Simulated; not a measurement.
# I(V) of Co(0001) / 4.5 Å vacuum / Co(0001), part 3 of 3

How does the current of Co(0001) / 4.5 Å vacuum / Co(0001) depend on the alignment of the two magnets?

unnamed code; plane-wave DFT, PBE, PAW files, collinear spin; density and current solved under bias between two reservoirs (Landauer), atoms on ideal sites.

So far, absolute magnetization (μB): step 2 (parallel moments) 42.7.

## (3) Antiparallel moments (continued)

Curves for up to five of the biases; the window between the two Fermi levels is ±V/2. The transmission per spin, zone mean, spin down by energy, zero at the mean Fermi level; read off at these points:

| energy (eV) | 0 V | 0.2 V | 0.5 V | 1 V |
| --- | --- | --- | --- | --- |
| -0.60 | - | - | - | 0.106 |
| -0.54 | - | - | 0.120 | 0.137 |
| -0.40 | - | - | 0.0750 | 0.134 |
| -0.20 | 0.0766 | 0.0532 | 0.0509 | 0.0871 |
| -0.11 | 0.107 | 0.0836 | 0.0447 | 0.0594 |
| 0.00 | 0.0965 | 0.115 | 0.0761 | 0.0564 |
| 0.14 | 0.0680 | 0.104 | 0.115 | 0.0602 |
| 0.20 | 0.0773 | 0.0769 | 0.105 | 0.0829 |
| 0.40 | - | - | 0.0774 | 0.1000 |
| 0.50 | - | - | 0.0993 | 0.102 |
| 0.60 | - | - | - | 0.0810 |
| 0.76 | - | - | - | 0.112 |

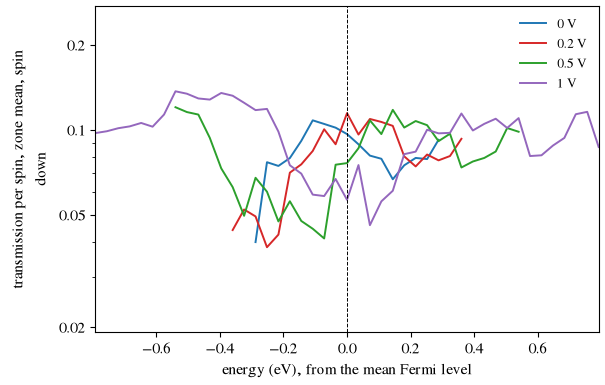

Transmission per spin, zone mean, spin down, plotted against energy.

Open channels of the leads at 0 V, zone mean against energy, zero at the Fermi level:

| energy (eV) | channels left up | channels_left down | channels right up | channels_right down |
| --- | --- | --- | --- | --- |
| -0.288 | 0.531 | 1.19 | 1.19 | 0.531 |
| -0.252 | 0.531 | 1.30 | 1.30 | 0.531 |
| -0.216 | 0.573 | 1.25 | 1.25 | 0.573 |
| -0.180 | 0.594 | 1.30 | 1.30 | 0.594 |
| -0.144 | 0.583 | 1.30 | 1.30 | 0.583 |
| -0.108 | 0.583 | 1.31 | 1.31 | 0.583 |
| -0.072 | 0.583 | 1.27 | 1.27 | 0.583 |
| -0.036 | 0.583 | 1.32 | 1.32 | 0.583 |
| 0.000 | 0.583 | 1.26 | 1.26 | 0.583 |
| 0.036 | 0.583 | 1.35 | 1.35 | 0.583 |
| 0.072 | 0.573 | 1.32 | 1.32 | 0.573 |
| 0.108 | 0.573 | 1.31 | 1.31 | 0.573 |
| 0.144 | 0.562 | 1.29 | 1.29 | 0.562 |
| 0.180 | 0.562 | 1.26 | 1.26 | 0.562 |
| 0.216 | 0.562 | 1.27 | 1.27 | 0.562 |
| 0.252 | 0.604 | 1.24 | 1.24 | 0.604 |
| 0.288 | 0.604 | 1.20 | 1.20 | 0.604 |

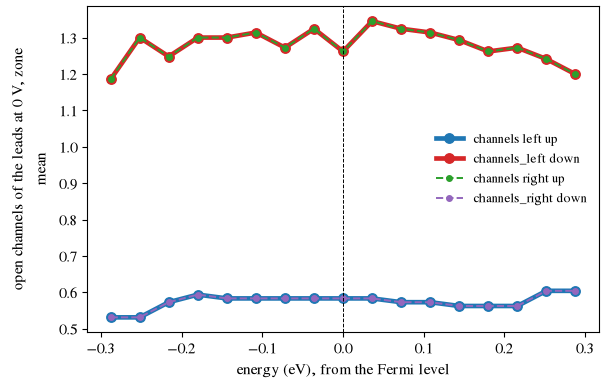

Open channels of the leads at 0 V, zone mean against energy.

Table of Hartree potential energy less that at 0 V, planar mean by z:

| z (Å) | 0.2 V (eV) | 0.5 V (eV) | 1 V (eV) |
| --- | --- | --- | --- |
| 0.0 | 4.0e-4 | 0.0036 | 0.0083 |
| 2.5 | 0.0478 | 0.122 | 0.246 |
| 5.0 | 0.0923 | 0.233 | 0.468 |
| 7.5 | 0.100 | 0.252 | 0.507 |
| 10.0 | 0.100 | 0.252 | 0.506 |
| 12.5 | 0.0994 | 0.250 | 0.503 |
| 15.0 | 0.0988 | 0.249 | 0.499 |
| 17.5 | 0.0967 | 0.243 | 0.486 |
| 20.0 | 0.0941 | 0.237 | 0.473 |
| 22.5 | 0.0926 | 0.232 | 0.464 |
| 25.0 | 0.0938 | 0.236 | 0.464 |
| 27.5 | 0.0904 | 0.224 | 0.441 |
| 30.0 | 0.0859 | 0.210 | 0.421 |
| 32.5 | -0.0519 | -0.140 | -0.296 |
| 35.0 | -0.0881 | -0.223 | -0.451 |
| 37.5 | -0.0926 | -0.233 | -0.465 |
| 40.0 | -0.0944 | -0.238 | -0.475 |
| 42.5 | -0.0944 | -0.236 | -0.472 |
| 45.0 | -0.0942 | -0.236 | -0.469 |
| 47.5 | -0.0958 | -0.239 | -0.476 |
| 50.0 | -0.0982 | -0.245 | -0.487 |
| 52.5 | -0.0994 | -0.247 | -0.492 |
| 55.0 | -0.0996 | -0.248 | -0.492 |
| 57.5 | -0.100 | -0.249 | -0.497 |
| 60.0 | -0.0651 | -0.160 | -0.322 |
| 62.5 | -0.0182 | -0.0429 | -0.0851 |

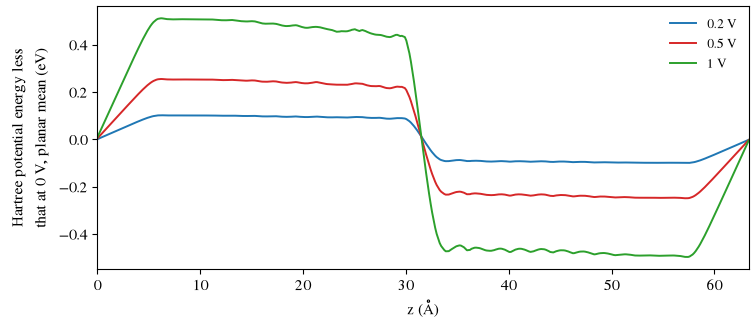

Hartree potential energy less that at 0 V, planar mean, plotted against z.

The conductance at 0 V is 1.4e14 S/m², 29 % under the 2.0e14 S/m² of the last finished run.

## (4) Magnetoresistance at zero bias

This step: plane-wave DFT, PBE, PAW files, collinear spin; density and current solved under bias between two reservoirs (Landauer), atoms on ideal sites; (parallel - antiparallel) / antiparallel.

Numbers from this step:

```
parallel                 : 1.96e14
antiparallel             : 1.39e14
tunnel magnetoresistance : 40.76 %
```

The parallel state passes 1.41 times what the antiparallel one does.

## (5) Magnetoresistance at 0.2 V

Numbers from this step:

```yaml
parallel: 1.66e-6
antiparallel: 1.38e-6
tunnel_magnetoresistance: 19.85 %
```

The parallel state passes 1.20 times what the antiparallel one does.

## (6) Magnetoresistance at 0.5 V

This step gave:

```
parallel                 : 3.56e-6
antiparallel             : 2.96e-6
tunnel magnetoresistance : 20.40 %
```

The parallel state passes 1.20 times what the antiparallel one does.

## (7) Magnetoresistance at 1 V

This step gave:

* parallel: 6.60e-6
* antiparallel: 6.55e-6
* tunnel magnetoresistance: 0.7286 %

The parallel state passes 1.01 times what the antiparallel one does.

## (8) Outcome

* conductance at 0 V, parallel moments: 2.0e14 S/m²
* current density at 0.2 V, parallel moments: 3.05e13 A/m²
* current density at 0.5 V, parallel moments: 6.55e13 A/m²
* current density at 1 V, parallel moments: 1.21e14 A/m²
* voltage drop at 1 V, parallel moments: 0.934 V
* tunnel magnetoresistance (at zero bias): 40.8 %
* tunnel magnetoresistance (of the current at 0.2 V): 19.9 %
* tunnel magnetoresistance (of the current at 0.5 V): 20.4 %
* tunnel magnetoresistance (of the current at 1 V): 0.729 %

**Reading.** With parallel moments the junction passes 1.2e14 A/m² at 1 V and has a conductance of 2.0e14 S/m² at 0 V; the magnetoresistance at zero bias is 41 %. With 0.14 G0 per surface cell the junction lies between tunnelling and contact. 93.4 % of the bias falls between the cuts in the two leads at 1 V, the rest at the reservoirs. I/V changes by a factor of 0.80 from 0.2 to 1 V: the curve is sublinear. The conductance at 0 V is 1.3 times I/V at 0.2 V: the 0 V transmission averaged over ±0.1 eV is 0.13; the step from there to 0.11 is the change of the transmission under bias. The leads' potential fails to repeat by up to 72 meV, more than the few hundredths of an eV wanted. On every other k-point the current of the parallel run differs by up to 2.6 % (at 0.5 V), a sign, though no proof, that the mesh serves. On every other k-point the current of the antiparallel run differs by up to 5.5 % (at 0.2 V), a sign, though no proof, that the mesh serves. The magnetoresistance goes from 41 % at zero bias to 0.73 % at the largest bias. Spin flips, magnons and disorder, which lower it in experiments, are absent. One magnetic start was tried for each arrangement, and the two spins conduct in parallel without mixing.

Measured cost of this study's runs, whether or not they are used above (SCF and current under bias, PBE, spin-polarised, Co, 24 atoms, k-mesh 9×9×1, cutoff 420 eV): 2 runs, 28 to 29 min each, on 4 threads of Arm Neoverse V2, shared host.

[Logs are printed without paths, hosts, clocks, repeated set-up lines and the standing remarks that a program may print on its own settings, such as how far it seeks lower states.]

[Hosts, paths, dates, database ids (printed as entryN), source tags and the programs' standing remarks are cut or masked in the printed files.]
